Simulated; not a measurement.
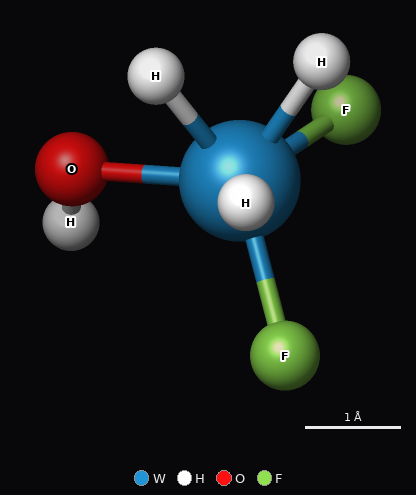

Figure 1. The starting structure (ball-and-stick view, seen at a tilt). Sticks mark near contacts. Bond lengths as drawn: F–W 1.88 to 1.92 Å, H–O 0.98 Å, H–W 1.70 to 1.72 Å and O–W 1.92 Å.

## Molecular dynamics of WH4OF2 (part 1 of 3)

WH4OF2, computed with RKS PBE/def2-SVP.

It belongs to a series of runs on one base structure; here: dynamics from the last frame of an earlier run.

**The input**
```yaml
crystal:
  periodic: [false, false, false]
  atoms:
    - { symbol: W, position_ang: [-0.285703, 0.125112, -0.285701] }
    - { symbol: H, position_ang: [1.05346, 0.336408, 0.7344] }
    - { symbol: H, position_ang: [0.921931, -1.097542, -0.272985] }
    - { symbol: O, position_ang: [-0.003835, 2.01864, -0.088437] }
    - { symbol: H, position_ang: [-0.661684, 2.470928, -0.657279] }
    - { symbol: F, position_ang: [-2.125439, -0.296878, 0.046796] }
    - { symbol: H, position_ang: [-0.287534, -0.783814, 1.174995] }
    - { symbol: F, position_ang: [0.096002, -0.210564, -2.100695] }
basis:
  gaussian: { orbitals: def2-SVP }
hamiltonian:
  xc: pbe
md:
  timestep: 0.25
  n_steps: 150
  ensemble: nve
  temperature: 500.0
  initial_velocities: maxwell_boltzmann
  seed: 787782
```

Run on 1 thread of Intel Xeon (Sapphire Rapids), 32 GiB of memory available, shared host.

Command:
```bash
dft run input.yaml --threads 1 --pin off --max-ram 2048MiB --backend cpu --events-out ev --progress --plain --runs-dir out
```

**Log**
```
Engine: dft, x86_64-unknown-linux-gnu
Functional definition: PBE
  parameter kappa = 0.804
  parameter beta = 0.06672455060314922
  exchange = pbe_x(kappa = kappa, mu = beta*pi^2/3)
  correlation = pbe_c(beta = beta)
978 factors; their error is unknown
mean field evaluation 1: about -9352.7097 eV, gradient 7.0e1 eV
mean field evaluation 2: about -9203.6960 eV, gradient 2.6e2 eV
mean field evaluation 4: about -9359.8136 eV, gradient 3.2e1 eV
mean field evaluation 8: about -9361.6421 eV, gradient 2.7e-1 eV
mean field evaluation 16: about -9361.5876 eV, gradient 2.8e-3 eV
mean field -9361.58758929 eV, -344.0319983943 hartree, gradient 1.1e-5 eV, S^2 0.000000; 0 other end points of the search recorded, 0 dependent functions left out
the calculation of the forces begins
reference -9361.58765659 eV, -344.0320008678 hartree; 22, 22 occupied and 72, 72 virtual orbitals, 978 factors
md step     0: t =     0.00 fs  T =   500.0 K  F+E_penalty+E_count = -9361.58758929 eV  E_kin = 0.387780 eV  conserved = -9361.19980929 eV  (33 SCF iters)
these checks for a lower state are left out or cut short: starts, cluster_reference, orbital_swaps, neighbouring_geometries, increment
978 factors; their error is unknown
mean field -9361.59145321 eV, -344.0321403910 hartree, gradient 1.9e-5 eV, S^2 0.000000; 0 other end points of the search recorded, 0 dependent functions left out
the calculation of the forces begins
reference -9361.59152048 eV, -344.0321428632 hartree; 22, 22 occupied and 72, 72 virtual orbitals, 978 factors
md step     1: t =     0.25 fs  T =   505.0 K  F+E_penalty+E_count = -9361.59145321 eV  E_kin = 0.391631 eV  conserved = -9361.19982186 eV  (33 SCF iters)
[... from here on the SCF iterations and repeated set-up lines of each step are left out, up to the last step ...]
md step     2: t =     0.50 fs  T =   507.7 K  F+E_penalty+E_count = -9361.59356120 eV  E_kin = 0.393730 eV  conserved = -9361.19983104 eV  (33 SCF iters)
md step     3: t =     0.75 fs  T =   507.9 K  F+E_penalty+E_count = -9361.59378019 eV  E_kin = 0.393944 eV  conserved = -9361.19983611 eV  (33 SCF iters)
md step     4: t =     1.00 fs  T =   505.7 K  F+E_penalty+E_count = -9361.59204356 eV  E_kin = 0.392207 eV  conserved = -9361.19983647 eV  (33 SCF iters)
md step     5: t =     1.25 fs  T =   501.0 K  F+E_penalty+E_count = -9361.58835807 eV  E_kin = 0.388526 eV  conserved = -9361.19983219 eV  (33 SCF iters)
md step     6: t =     1.50 fs  T =   493.8 K  F+E_penalty+E_count = -9361.58280376 eV  E_kin = 0.382980 eV  conserved = -9361.19982357 eV  (33 SCF iters)
md step     7: t =     1.75 fs  T =   484.4 K  F+E_penalty+E_count = -9361.57552838 eV  E_kin = 0.375717 eV  conserved = -9361.19981121 eV  (33 SCF iters)
md step     8: t =     2.00 fs  T =   473.1 K  F+E_penalty+E_count = -9361.56673725 eV  E_kin = 0.366941 eV  conserved = -9361.19979615 eV  (33 SCF iters)
md step     9: t =     2.25 fs  T =   460.2 K  F+E_penalty+E_count = -9361.55667888 eV  E_kin = 0.356900 eV  conserved = -9361.19977926 eV  (33 SCF iters)
md step    10: t =     2.50 fs  T =   446.0 K  F+E_penalty+E_count = -9361.54562933 eV  E_kin = 0.345868 eV  conserved = -9361.19976165 eV  (33 SCF iters)
md step    11: t =     2.75 fs  T =   430.8 K  F+E_penalty+E_count = -9361.53387513 eV  E_kin = 0.334131 eV  conserved = -9361.19974428 eV  (33 SCF iters)
md step    12: t =     3.00 fs  T =   415.1 K  F+E_penalty+E_count = -9361.52169701 eV  E_kin = 0.321969 eV  conserved = -9361.19972816 eV  (33 SCF iters)
md step    13: t =     3.25 fs  T =   399.2 K  F+E_penalty+E_count = -9361.50935466 eV  E_kin = 0.309641 eV  conserved = -9361.19971401 eV  (33 SCF iters)
md step    14: t =     3.50 fs  T =   383.4 K  F+E_penalty+E_count = -9361.49707426 eV  E_kin = 0.297372 eV  conserved = -9361.19970245 eV  (33 SCF iters)
md step    15: t =     3.75 fs  T =   367.9 K  F+E_penalty+E_count = -9361.48503904 eV  E_kin = 0.285345 eV  conserved = -9361.19969395 eV  (33 SCF iters)
md step    16: t =     4.00 fs  T =   352.9 K  F+E_penalty+E_count = -9361.47338304 eV  E_kin = 0.273694 eV  conserved = -9361.19968857 eV  (33 SCF iters)
md step    17: t =     4.25 fs  T =   338.5 K  F+E_penalty+E_count = -9361.46218967 eV  E_kin = 0.262504 eV  conserved = -9361.19968614 eV  (33 SCF iters)
md step    18: t =     4.50 fs  T =   324.7 K  F+E_penalty+E_count = -9361.45149409 eV  E_kin = 0.251808 eV  conserved = -9361.19968629 eV  (33 SCF iters)
md step    19: t =     4.75 fs  T =   311.5 K  F+E_penalty+E_count = -9361.44128981 eV  E_kin = 0.241601 eV  conserved = -9361.19968840 eV  (32 SCF iters)
md step    20: t =     5.00 fs  T =   298.9 K  F+E_penalty+E_count = -9361.43153920 eV  E_kin = 0.231848 eV  conserved = -9361.19969166 eV  (32 SCF iters)
md step    21: t =     5.25 fs  T =   286.9 K  F+E_penalty+E_count = -9361.42218657 eV  E_kin = 0.222492 eV  conserved = -9361.19969495 eV  (33 SCF iters)
md step    22: t =     5.50 fs  T =   275.3 K  F+E_penalty+E_count = -9361.41317389 eV  E_kin = 0.213477 eV  conserved = -9361.19969733 eV  (33 SCF iters)
md step    23: t =     5.75 fs  T =   264.0 K  F+E_penalty+E_count = -9361.40445624 eV  E_kin = 0.204758 eV  conserved = -9361.19969804 eV  (32 SCF iters)
md step    24: t =     6.00 fs  T =   253.1 K  F+E_penalty+E_count = -9361.39601558 eV  E_kin = 0.196319 eV  conserved = -9361.19969632 eV  (33 SCF iters)
md step    25: t =     6.25 fs  T =   242.6 K  F+E_penalty+E_count = -9361.38787175 eV  E_kin = 0.188180 eV  conserved = -9361.19969185 eV  (33 SCF iters)
md step    26: t =     6.50 fs  T =   232.6 K  F+E_penalty+E_count = -9361.38008778 eV  E_kin = 0.180403 eV  conserved = -9361.19968468 eV  (33 SCF iters)
md step    27: t =     6.75 fs  T =   223.2 K  F+E_penalty+E_count = -9361.37276884 eV  E_kin = 0.173093 eV  conserved = -9361.19967534 eV  (33 SCF iters)
md step    28: t =     7.00 fs  T =   214.5 K  F+E_penalty+E_count = -9361.36605415 eV  E_kin = 0.166389 eV  conserved = -9361.19966476 eV  (33 SCF iters)
md step    29: t =     7.25 fs  T =   206.9 K  F+E_penalty+E_count = -9361.36010232 eV  E_kin = 0.160448 eV  conserved = -9361.19965419 eV  (33 SCF iters)
md step    30: t =     7.50 fs  T =   200.4 K  F+E_penalty+E_count = -9361.35507199 eV  E_kin = 0.155427 eV  conserved = -9361.19964501 eV  (33 SCF iters)
md step    31: t =     7.75 fs  T =   195.3 K  F+E_penalty+E_count = -9361.35110053 eV  E_kin = 0.151462 eV  conserved = -9361.19963849 eV  (33 SCF iters)
md step    32: t =     8.00 fs  T =   191.7 K  F+E_penalty+E_count = -9361.34828428 eV  E_kin = 0.148649 eV  conserved = -9361.19963560 eV  (33 SCF iters)
md step    33: t =     8.25 fs  T =   189.6 K  F+E_penalty+E_count = -9361.34666368 eV  E_kin = 0.147027 eV  conserved = -9361.19963678 eV  (33 SCF iters)
md step    34: t =     8.50 fs  T =   189.0 K  F+E_penalty+E_count = -9361.34621630 eV  E_kin = 0.146574 eV  conserved = -9361.19964202 eV  (33 SCF iters)
md step    35: t =     8.75 fs  T =   189.8 K  F+E_penalty+E_count = -9361.34685828 eV  E_kin = 0.147208 eV  conserved = -9361.19965044 eV  (33 SCF iters)
md step    36: t =     9.00 fs  T =   191.9 K  F+E_penalty+E_count = -9361.34845551 eV  E_kin = 0.148795 eV  conserved = -9361.19966096 eV  (33 SCF iters)
md step    37: t =     9.25 fs  T =   194.9 K  F+E_penalty+E_count = -9361.35084078 eV  E_kin = 0.151169 eV  conserved = -9361.19967227 eV  (33 SCF iters)
md step    38: t =     9.50 fs  T =   198.8 K  F+E_penalty+E_count = -9361.35383509 eV  E_kin = 0.154152 eV  conserved = -9361.19968297 eV  (33 SCF iters)
md step    39: t =     9.75 fs  T =   203.2 K  F+E_penalty+E_count = -9361.35726925 eV  E_kin = 0.157577 eV  conserved = -9361.19969186 eV  (34 SCF iters)
md step    40: t =    10.00 fs  T =   208.0 K  F+E_penalty+E_count = -9361.36100276 eV  E_kin = 0.161305 eV  conserved = -9361.19969812 eV  (33 SCF iters)
md step    41: t =    10.25 fs  T =   213.1 K  F+E_penalty+E_count = -9361.36493709 eV  E_kin = 0.165236 eV  conserved = -9361.19970125 eV  (33 SCF iters)
md step    42: t =    10.50 fs  T =   218.3 K  F+E_penalty+E_count = -9361.36902277 eV  E_kin = 0.169321 eV  conserved = -9361.19970138 eV  (33 SCF iters)
md step    43: t =    10.75 fs  T =   223.8 K  F+E_penalty+E_count = -9361.37325894 eV  E_kin = 0.173560 eV  conserved = -9361.19969876 eV  (33 SCF iters)
md step    44: t =    11.00 fs  T =   229.5 K  F+E_penalty+E_count = -9361.37768780 eV  E_kin = 0.177994 eV  conserved = -9361.19969414 eV  (33 SCF iters)
md step    45: t =    11.25 fs  T =   235.6 K  F+E_penalty+E_count = -9361.38238349 eV  E_kin = 0.182695 eV  conserved = -9361.19968839 eV  (33 SCF iters)
md step    46: t =    11.50 fs  T =   242.1 K  F+E_penalty+E_count = -9361.38743847 eV  E_kin = 0.187756 eV  conserved = -9361.19968246 eV  (33 SCF iters)
md step    47: t =    11.75 fs  T =   249.2 K  F+E_penalty+E_count = -9361.39294839 eV  E_kin = 0.193271 eV  conserved = -9361.19967729 eV  (33 SCF iters)
md step    48: t =    12.00 fs  T =   257.0 K  F+E_penalty+E_count = -9361.39899715 eV  E_kin = 0.199324 eV  conserved = -9361.19967362 eV  (33 SCF iters)
md step    49: t =    12.25 fs  T =   265.6 K  F+E_penalty+E_count = -9361.40564395 eV  E_kin = 0.205972 eV  conserved = -9361.19967237 eV  (33 SCF iters)
md step    50: t =    12.50 fs  T =   274.9 K  F+E_penalty+E_count = -9361.41291146 eV  E_kin = 0.213238 eV  conserved = -9361.19967381 eV  (33 SCF iters)
md step    51: t =    12.75 fs  T =   285.1 K  F+E_penalty+E_count = -9361.42077881 eV  E_kin = 0.221101 eV  conserved = -9361.19967829 eV  (33 SCF iters)
md step    52: t =    13.00 fs  T =   295.9 K  F+E_penalty+E_count = -9361.42917674 eV  E_kin = 0.229491 eV  conserved = -9361.19968586 eV  (33 SCF iters)
md step    53: t =    13.25 fs  T =   307.3 K  F+E_penalty+E_count = -9361.43798709 eV  E_kin = 0.238291 eV  conserved = -9361.19969628 eV  (33 SCF iters)
md step    54: t =    13.50 fs  T =   318.9 K  F+E_penalty+E_count = -9361.44704633 eV  E_kin = 0.247337 eV  conserved = -9361.19970935 eV  (33 SCF iters)
md step    55: t =    13.75 fs  T =   330.6 K  F+E_penalty+E_count = -9361.45615171 eV  E_kin = 0.256428 eV  conserved = -9361.19972401 eV  (33 SCF iters)
md step    56: t =    14.00 fs  T =   342.1 K  F+E_penalty+E_count = -9361.46507291 eV  E_kin = 0.265333 eV  conserved = -9361.19973962 eV  (33 SCF iters)
md step    57: t =    14.25 fs  T =   353.0 K  F+E_penalty+E_count = -9361.47356473 eV  E_kin = 0.273809 eV  conserved = -9361.19975526 eV  (33 SCF iters)
md step    58: t =    14.50 fs  T =   363.1 K  F+E_penalty+E_count = -9361.48138266 eV  E_kin = 0.281613 eV  conserved = -9361.19976988 eV  (33 SCF iters)
md step    59: t =    14.75 fs  T =   372.0 K  F+E_penalty+E_count = -9361.48829938 eV  E_kin = 0.288517 eV  conserved = -9361.19978247 eV  (33 SCF iters)
md step    60: t =    15.00 fs  T =   379.5 K  F+E_penalty+E_count = -9361.49412051 eV  E_kin = 0.294328 eV  conserved = -9361.19979214 eV  (32 SCF iters)
md step    61: t =    15.25 fs  T =   385.4 K  F+E_penalty+E_count = -9361.49869819 eV  E_kin = 0.298900 eV  conserved = -9361.19979823 eV  (33 SCF iters)
md step    62: t =    15.50 fs  T =   389.6 K  F+E_penalty+E_count = -9361.50194066 eV  E_kin = 0.302140 eV  conserved = -9361.19980061 eV  (33 SCF iters)
md step    63: t =    15.75 fs  T =   392.0 K  F+E_penalty+E_count = -9361.50381579 eV  E_kin = 0.304016 eV  conserved = -9361.19979935 eV  (33 SCF iters)
md step    64: t =    16.00 fs  T =   392.7 K  F+E_penalty+E_count = -9361.50434839 eV  E_kin = 0.304553 eV  conserved = -9361.19979506 eV  (33 SCF iters)
md step    65: t =    16.25 fs  T =   391.7 K  F+E_penalty+E_count = -9361.50361051 eV  E_kin = 0.303822 eV  conserved = -9361.19978860 eV  (33 SCF iters)
md step    66: t =    16.50 fs  T =   389.3 K  F+E_penalty+E_count = -9361.50170646 eV  E_kin = 0.301925 eV  conserved = -9361.19978135 eV  (33 SCF iters)
md step    67: t =    16.75 fs  T =   385.5 K  F+E_penalty+E_count = -9361.49875348 eV  E_kin = 0.298979 eV  conserved = -9361.19977443 eV  (33 SCF iters)
md step    68: t =    17.00 fs  T =   380.5 K  F+E_penalty+E_count = -9361.49486273 eV  E_kin = 0.295094 eV  conserved = -9361.19976890 eV  (33 SCF iters)
md step    69: t =    17.25 fs  T =   374.4 K  F+E_penalty+E_count = -9361.49012291 eV  E_kin = 0.290357 eV  conserved = -9361.19976542 eV  (33 SCF iters)
md step    70: t =    17.50 fs  T =   367.3 K  F+E_penalty+E_count = -9361.48458989 eV  E_kin = 0.284826 eV  conserved = -9361.19976413 eV  (33 SCF iters)
md step    71: t =    17.75 fs  T =   359.1 K  F+E_penalty+E_count = -9361.47828440 eV  E_kin = 0.278520 eV  conserved = -9361.19976464 eV  (33 SCF iters)
md step    72: t =    18.00 fs  T =   350.0 K  F+E_penalty+E_count = -9361.47119821 eV  E_kin = 0.271432 eV  conserved = -9361.19976609 eV  (33 SCF iters)
md step    73: t =    18.25 fs  T =   339.8 K  F+E_penalty+E_count = -9361.46330747 eV  E_kin = 0.263540 eV  conserved = -9361.19976733 eV  (32 SCF iters)
md step    74: t =    18.50 fs  T =   328.6 K  F+E_penalty+E_count = -9361.45459074 eV  E_kin = 0.254824 eV  conserved = -9361.19976716 eV  (33 SCF iters)
md step    75: t =    18.75 fs  T =   316.3 K  F+E_penalty+E_count = -9361.44504802 eV  E_kin = 0.245284 eV  conserved = -9361.19976440 eV  (33 SCF iters)
md step    76: t =    19.00 fs  T =   303.0 K  F+E_penalty+E_count = -9361.43471814 eV  E_kin = 0.234960 eV  conserved = -9361.19975852 eV  (33 SCF iters)
md step    77: t =    19.25 fs  T =   288.7 K  F+E_penalty+E_count = -9361.42369003 eV  E_kin = 0.223941 eV  conserved = -9361.19974910 eV  (33 SCF iters)
md step    78: t =    19.50 fs  T =   273.8 K  F+E_penalty+E_count = -9361.41210844 eV  E_kin = 0.212372 eV  conserved = -9361.19973634 eV  (33 SCF iters)
md step    79: t =    19.75 fs  T =   258.5 K  F+E_penalty+E_count = -9361.40017164 eV  E_kin = 0.200451 eV  conserved = -9361.19972073 eV  (33 SCF iters)
md step    80: t =    20.00 fs  T =   242.9 K  F+E_penalty+E_count = -9361.38812315 eV  E_kin = 0.188420 eV  conserved = -9361.19970318 eV  (33 SCF iters)
md step    81: t =    20.25 fs  T =   227.6 K  F+E_penalty+E_count = -9361.37623794 eV  E_kin = 0.176553 eV  conserved = -9361.19968468 eV  (33 SCF iters)
md step    82: t =    20.50 fs  T =   212.9 K  F+E_penalty+E_count = -9361.36480616 eV  E_kin = 0.165140 eV  conserved = -9361.19966652 eV  (33 SCF iters)
md step    83: t =    20.75 fs  T =   199.2 K  F+E_penalty+E_count = -9361.35411470 eV  E_kin = 0.154465 eV  conserved = -9361.19964959 eV  (32 SCF iters)
md step    84: t =    21.00 fs  T =   186.7 K  F+E_penalty+E_count = -9361.34443074 eV  E_kin = 0.144796 eV  conserved = -9361.19963503 eV  (33 SCF iters)
md step    85: t =    21.25 fs  T =   175.8 K  F+E_penalty+E_count = -9361.33598599 eV  E_kin = 0.136363 eV  conserved = -9361.19962346 eV  (33 SCF iters)
md step    86: t =    21.50 fs  T =   166.8 K  F+E_penalty+E_count = -9361.32896516 eV  E_kin = 0.129350 eV  conserved = -9361.19961538 eV  (33 SCF iters)
md step    87: t =    21.75 fs  T =   159.7 K  F+E_penalty+E_count = -9361.32349753 eV  E_kin = 0.123886 eV  conserved = -9361.19961104 eV  (33 SCF iters)
md step    88: t =    22.00 fs  T =   154.8 K  F+E_penalty+E_count = -9361.31965264 eV  E_kin = 0.120042 eV  conserved = -9361.19961044 eV  (33 SCF iters)
md step    89: t =    22.25 fs  T =   151.9 K  F+E_penalty+E_count = -9361.31743982 eV  E_kin = 0.117826 eV  conserved = -9361.19961338 eV  (33 SCF iters)
md step    90: t =    22.50 fs  T =   151.1 K  F+E_penalty+E_count = -9361.31681146 eV  E_kin = 0.117192 eV  conserved = -9361.19961942 eV  (33 SCF iters)
md step    91: t =    22.75 fs  T =   152.2 K  F+E_penalty+E_count = -9361.31766960 eV  E_kin = 0.118042 eV  conserved = -9361.19962797 eV  (33 SCF iters)
```

Time and hardware: the PBE/def2-SVP dynamics run behind this (8 atoms in its input) took 6.2 min of wall time on one thread of Intel Xeon Platinum 8488C (Sapphire Rapids). The machine was shared, and the program was a development build.
